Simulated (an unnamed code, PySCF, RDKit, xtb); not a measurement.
# SnGeSiH5F: from the formula to a structure, part 3 of 3

Task: start from the formula SnGeSiH5F, draw up candidate structures, narrow them down in stages, and characterise the one that lies lowest at 298.15 K.

xtb, the unnamed code and PySCF; isolated molecules.

**14. Density, orbitals and dipole (PBE0/def2-TZVPD)**

input.yaml

```yaml
crystal:
  periodic: [false, false, false]
  atoms:
    - symbol: F
      position_ang: [-3.922579, 2.041336, 0.853544]
    - symbol: Ge
      position_ang: [0.979283, 0.811955, 0.343367]
    - symbol: Si
      position_ang: [-2.427311, 1.372247, 0.787403]
    - symbol: Sn
      position_ang: [-0.450432, 3.087401, 0.454003]
    - symbol: H
      position_ang: [-2.217269, 0.631749, 2.076237]
    - symbol: H
      position_ang: [-2.452501, 0.353793, -0.314088]
    - symbol: H
      position_ang: [0.232729, -0.485440, 0.725809]
    - symbol: H
      position_ang: [1.451606, 0.633977, -1.116599]
    - symbol: H
      position_ang: [2.249765, 0.882493, 1.213471]
basis:
  gaussian:
    orbitals: def2-TZVPD
hamiltonian:
  xc: pbe0
output: {forces: true, orbitals: {seedname: orbitals}}
```

Run with:

```sh
$ dft run input.yaml --threads 2 --pin off --max-ram 4350MiB --events-out events.jsonl --progress --plain --runs-dir runs
```

Standard output, shortened:

```text
Warning: RAYON_NUM_THREADS=2 ignored (pool sized by the plan → 2); use --threads N
Functional definition: PBE0
  name "PBE0"
[...]
1662 factors; their error is unknown
[...]
mean field -73015.61041592 eV, -2683.2741910267 hartree, gradient 2.0e-5 eV, S^2 0.000000; 0 other end points of the search recorded, 0 dependent functions left out
[...]
reference -73015.61045907 eV, -2683.2741926125 hartree; 41, 41 occupied and 197, 197 virtual orbitals, 1662 factors
[...]
Atom 4 at    -2.217269     0.631749     2.076237 Å, force    -0.067735     0.088429    -0.103761 eV/Å
Atom 5 at    -2.452501     0.353793    -0.314088 Å, force    -0.050031     0.114247     0.092578 eV/Å
Atom 6 at     0.232729    -0.485440     0.725809 Å, force    -0.016577     0.001271     0.011774 eV/Å
Atom 7 at     1.451606     0.633977    -1.116599 Å, force    -0.001798     0.010585    -0.018015 eV/Å
Atom 8 at     2.249765     0.882493     1.213471 Å, force     0.002679     0.014726     0.021653 eV/Å
Dipole moment:     0.323543     0.206120    -0.026553 e Å
```

It took 8.1 s on 2 threads of Intel Xeon 6975P-C (Granite Rapids), shared host; peak memory 0.87 GiB.

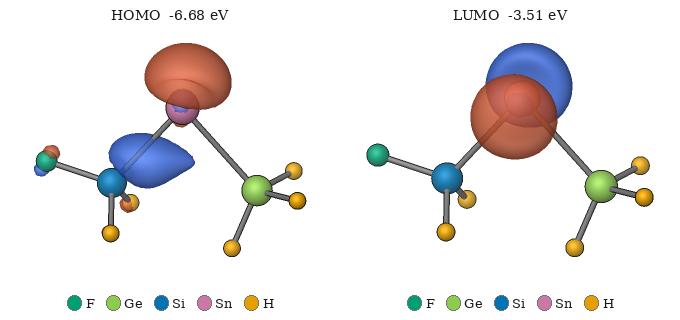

Frontier orbitals of this run, surfaces at ±0.2 Å^-3/2.

**15. Frequencies after a tight-binding relaxation (GFN2-xTB)**

start.xyz

```xyz
9
c823a
F     -3.922579     2.041336     0.853544
Ge     0.979283     0.811955     0.343367
Si    -2.427311     1.372247     0.787403
Sn    -0.450432     3.087401     0.454003
H     -2.217269     0.631749     2.076237
H     -2.452501     0.353793    -0.314088
H      0.232729    -0.485440     0.725809
H      1.451606     0.633977    -1.116599
H      2.249765     0.882493     1.213471
```

Run with:

```sh
$ xtb start.xyz --gfn 2 --ohess tight
```

Standard output, shortened:

```text
[...]
         ::                     SUMMARY                     ::
         :::::::::::::::::::::::::::::::::::::::::::::::::::::
         :: total energy             -13.115621609166 Eh    ::
         :: gradient norm              0.000739105344 Eh/a0 ::
         :: HOMO-LUMO gap              1.732685884405 eV    ::
         ::.................................................::
         :: SCC energy               -13.163199985083 Eh    ::
         :: -> isotropic ES            0.024609884231 Eh    ::
         :: -> anisotropic ES          0.003345765120 Eh    ::
         :: -> anisotropic XC         -0.000591011857 Eh    ::
         :: -> dispersion             -0.006511682156 Eh    ::
         :: repulsion energy           0.047578375916 Eh    ::
         :: add. restraining           0.000000000000 Eh    ::
         :: total charge               0.000000000000 e     ::
         :::::::::::::::::::::::::::::::::::::::::::::::::::::
[...]
          | TOTAL ENERGY              -13.115621609165 Eh   |
          | TOTAL ENTHALPY            -13.066709031315 Eh   |
          | TOTAL FREE ENERGY         -13.113209605012 Eh   |
          | GRADIENT NORM               0.000739101997 Eh/α |
[...]
```

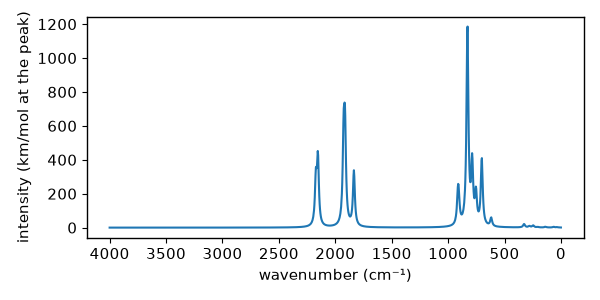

Harmonic infrared spectrum, unscaled, lines broadened by 10 cm⁻¹.

**16. Electronic excitations (TD-B3LYP/def2-SVPD)**

An in-house driver calls PySCF's response routines at TD-B3LYP/def2-SVPD; it has no typed input.

Standard output:

```text
coarse grid: 39520 points
cycle   1  E = -2679.6646298669  dE = -1.976e+01  |g| = 3.086e+00  |ddm| = 1.076e+01
cycle   2  E = -2611.3974734438  dE =  6.827e+01  |g| = 8.243e+00  |ddm| = 3.241e+01
cycle   3  E = -2683.1529996676  dE = -7.176e+01  |g| = 9.674e-01  |ddm| = 3.125e+01
cycle   4  E = -2682.9989237148  dE =  1.541e-01  |g| = 1.031e+00  |ddm| = 2.680e+00
cycle   5  E = -2683.3682787783  dE = -3.694e-01  |g| = 2.895e-01  |ddm| = 1.314e+00
cycle   6  E = -2683.3997745596  dE = -3.150e-02  |g| = 1.805e-01  |ddm| = 8.952e-01
cycle   7  E = -2683.4063342964  dE = -6.560e-03  |g| = 6.141e-02  |ddm| = 2.216e-01
cycle   8  E = -2683.4070262707  dE = -6.920e-04  |g| = 8.186e-03  |ddm| = 7.630e-02
cycle   9  E = -2683.4070507044  dE = -2.443e-05  |g| = 3.756e-03  |ddm| = 2.020e-02
cycle  10  E = -2683.4070549103  dE = -4.206e-06  |g| = 9.168e-04  |ddm| = 8.291e-03
final grid: 77472 points
cycle  11  E = -2683.4070227779  dE =  9.634e-09  |g| = 1.105e-03  |ddm| = 4.025e-03
cycle  12  E = -2683.4070225893  dE =  1.885e-07  |g| = 1.443e-03  |ddm| = 3.772e-03
cycle  13  E = -2683.4070230971  dE = -5.077e-07  |g| = 9.128e-05  |ddm| = 2.046e-03
cycle  14  E = -2683.4070230989  dE = -1.863e-09  |g| = 2.416e-05  |ddm| = 1.220e-04
cycle  15  E = -2683.4070230990  dE = -1.100e-10  |g| = 3.272e-06  |ddm| = 2.950e-05
converged SCF energy = -2683.4070230990

Static polarisability (au): isotropic 116.207, principal 84.938 126.735 136.949

Singlet excitations
state   eV       nm        f      main configurations
  1   1.8876    656.8   0.00308   H->L 1.00
  2   2.2162    559.4   0.00017   H-1->L 1.00
  3   4.7415    261.5   0.00260   H-3->L 0.68, H-2->L 0.31
  4   4.7480    261.1   0.00290   H-2->L 0.62, H-3->L 0.31
  5   4.9164    252.2   0.04930   H->L+1 0.74, H-1->L+1 0.10
  6   5.0016    247.9   0.00223   H-4->L 0.90
  7   5.3794    230.5   0.03047   H->L+3 0.35, H-1->L+1 0.33, H->L+2 0.26
  8   5.4508    227.5   0.07748   H->L+2 0.56, H-1->L+2 0.18, H-1->L+1 0.14

Triplet excitations (Tamm-Dancoff, eV): 1.2099 1.7535 4.2037
```

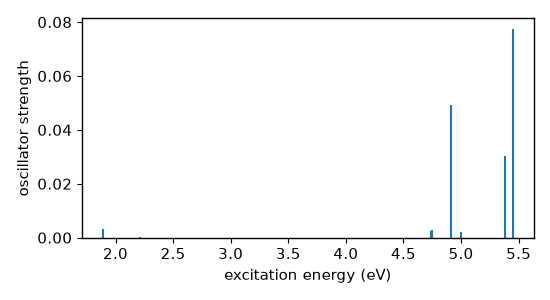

Vertical excitations as sticks.

The roots found:

```
excited state  energy (eV)  strength
            1        1.888    0.0031
            2        2.216    0.0002
            3        4.742    0.0026
            4        4.748    0.0029
            5        4.916    0.0493
            6        5.002    0.0022
            7        5.379    0.0305
            8        5.451    0.0775
```

**17. The cation at the same geometry (PBE0/def2-TZVPD)**

input.yaml

```yaml
basis:
  gaussian:
    orbitals: def2-TZVPD
crystal:
  periodic: [false, false, false]
  atoms:
    - {symbol: F, position_ang: [-3.922579, 2.041336, 0.853544]}
    - {symbol: Ge, position_ang: [0.979283, 0.811955, 0.343367]}
    - {symbol: Si, position_ang: [-2.427311, 1.372247, 0.787403]}
    - {symbol: Sn, position_ang: [-0.450432, 3.087401, 0.454003]}
    - {symbol: H, position_ang: [-2.217269, 0.631749, 2.076237]}
    - {symbol: H, position_ang: [-2.452501, 0.353793, -0.314088]}
    - {symbol: H, position_ang: [0.232729, -0.485440, 0.725809]}
    - {symbol: H, position_ang: [1.451606, 0.633977, -1.116599]}
    - {symbol: H, position_ang: [2.249765, 0.882493, 1.213471]}
total_charge: 1
magnetization:
  spin_polarized: true
  initial_magnetization: 1
hamiltonian:
  xc: {name: PBE0}
```

Run with:

```sh
$ dft run input.yaml --threads 2 --pin off --max-ram 4350MiB --events-out events.jsonl --progress --plain --runs-dir runs
```

Standard output, shortened:

```text
Warning: RAYON_NUM_THREADS=2 ignored (pool sized by the plan → 2); use --threads N
[... 2 set-up lines as earlier in the session ...]
[...]
1662 factors; their error is unknown
[...]
mean field -73007.17536602 eV, -2682.9642086605 hartree, gradient 1.4e-5 eV, S^2 0.755924; 4 other end points of the search recorded, 0 dependent functions left out
reference -73007.17541296 eV, -2682.9642103853 hartree; 41, 40 occupied and 197, 198 virtual orbitals, 1662 factors
Total energy: -73007.17541296 eV, -2682.9642103853 hartree
```

Run time: 16 s. Hardware: 2 threads of Intel Xeon 6975P-C (Granite Rapids), shared host; peak memory 1.1 GiB.

Difference from the parent: 8.44 eV.

**18. The anion at the same geometry (PBE0/def2-TZVPD)**

Edit input.yaml of step 17 so:

```diff
@@ -1,4 +1 @@
-basis:
-  gaussian:
-    orbitals: def2-TZVPD
 crystal:
@@ -15,3 +12,6 @@
     - {symbol: H, position_ang: [2.249765, 0.882493, 1.213471]}
-total_charge: 1
+basis:
+  gaussian:
+    orbitals: def2-TZVPD
+total_charge: -1
 magnetization:
@@ -21 +21,3 @@
   xc: {name: PBE0}
+scf:
+  lower_state_search: "off"
```

Run with:

```sh
$ dft run input.yaml --threads 2 --pin off --max-ram 4350MiB --events-out events.jsonl --progress --plain --runs-dir runs
```

Standard output, shortened:

```text
Warning: RAYON_NUM_THREADS=2 ignored (pool sized by the plan → 2); use --threads N
[... 2 set-up lines as earlier in the session ...]
[...]
1662 factors; their error is unknown
[...]
mean field -73017.54336187 eV, -2683.3452254802 hartree, gradient 6.9e-6 eV, S^2 0.755019; 0 other end points of the search recorded, 0 dependent functions left out
reference -73017.54340827 eV, -2683.3452271853 hartree; 42, 41 occupied and 196, 197 virtual orbitals, 1662 factors
Total energy: -73017.54340827 eV, -2683.3452271853 hartree
Checks for a lower state left out: stability, starts, cluster_reference, orbital_swaps, neighbouring_geometries, increment
```

Wall time 7.2 s (2 threads of Intel Xeon 6975P-C (Granite Rapids), shared host); peak memory 0.97 GiB.

Parent less the species with the added electron: 1.93 eV.

**19. The triplet at the same geometry (PBE0/def2-TZVPD)**

input.yaml

```yaml
crystal:
  periodic: [false, false, false]
  atoms:
    - symbol: F
      position_ang: [-3.922579, 2.041336, 0.853544]
    - symbol: Ge
      position_ang: [0.979283, 0.811955, 0.343367]
    - symbol: Si
      position_ang: [-2.427311, 1.372247, 0.787403]
    - symbol: Sn
      position_ang: [-0.450432, 3.087401, 0.454003]
    - symbol: H
      position_ang: [-2.217269, 0.631749, 2.076237]
    - symbol: H
      position_ang: [-2.452501, 0.353793, -0.314088]
    - symbol: H
      position_ang: [0.232729, -0.485440, 0.725809]
    - symbol: H
      position_ang: [1.451606, 0.633977, -1.116599]
    - symbol: H
      position_ang: [2.249765, 0.882493, 1.213471]
basis:
  gaussian: {orbitals: def2-TZVPD}
magnetization: {spin_polarized: true, initial_magnetization: 2}
hamiltonian: {xc: {name: PBE0}}
```

Run with:

```sh
$ dft run input.yaml --threads 2 --pin off --max-ram 4350MiB --events-out events.jsonl --progress --plain --runs-dir runs
```

Standard output, shortened:

```text
Warning: RAYON_NUM_THREADS=2 ignored (pool sized by the plan → 2); use --threads N
[... 2 set-up lines as earlier in the session ...]
[...]
1662 factors; their error is unknown
[...]
mean field -73014.39412161 eV, -2683.2294930352 hartree, gradient 1.8e-5 eV, S^2 2.005277; 2 other end points of the search recorded, 0 dependent functions left out
reference -73014.39416646 eV, -2683.2294946834 hartree; 42, 40 occupied and 196, 198 virtual orbitals, 1662 factors
Total energy: -73014.39416646 eV, -2683.2294946834 hartree
```

Run time: 15 s. Hardware: 2 threads of Intel Xeon 6975P-C (Granite Rapids), shared host; peak memory 1.1 GiB.

It lies 1.22 eV above the singlet.

**20. Outcome**

This closing draws on all 3 parts.

```
                                                     quantity                                                                                  value
                                       lowest structure found                                                         F[SiH2][Sn][GeH3], singlet, C1
                                                next finalist                                  F[SiH2][GeH2][SnH], singlet, 1.9 kcal/mol higher in G
                    share at equilibrium, among the finalists                                                                                 96.3 %
                                                       funnel  143 starts, 121 minima at GFN2-xTB, 19 screening runs, 5 rescued, 6 relaxed, 3 ranked
harmonic wavenumbers, lowest and highest (r2SCAN-D4/def2-SVP)                                                                       26 and 2180 cm⁻¹
                          rotational constants, same geometry                                                         0.06947, 0.03076, 0.02166 cm⁻¹
                              dipole moment (PBE0/def2-TZVPD)                                                                                 1.85 D
                                HOMO energy (PBE0/def2-TZVPD)                                                                               -6.68 eV
                                LUMO energy (PBE0/def2-TZVPD)                                                                               -3.51 eV
                              HOMO–LUMO gap (PBE0/def2-TZVPD)                                                                                3.17 eV
                       lowest excitation (TD-B3LYP/def2-SVPD)                                                                    1.89 eV (f = 0.003)
                 strongest of the states computed, same level                                                                    5.45 eV (f = 0.077)
          lowest triplet excitation, same level, Tamm-Dancoff                                                                                1.21 eV
                                   vertical ionisation energy                                                                                8.44 eV
                                   vertical electron affinity                                                                                1.93 eV
                                vertical triplet less singlet                                                                               +1.22 eV
```

**Reading.** The search ends on `F[SiH2][Sn][GeH3]`. The margin, 1.9 kcal/mol, is modest. r2SCAN-D4/def2-SVP, relaxed, HF/def2-SVP and MP2/def2-SVP favour the singlet F[SiH2][GeH2][SnH]. Spin-orbit coupling, which matters for elements this heavy, is left out. 29 minima inside the window were never screened. Lowest found is not proven lowest: the search is finite, and each finalist counts with one conformer. Patterns outside the rules of the enumeration were met only by chance.
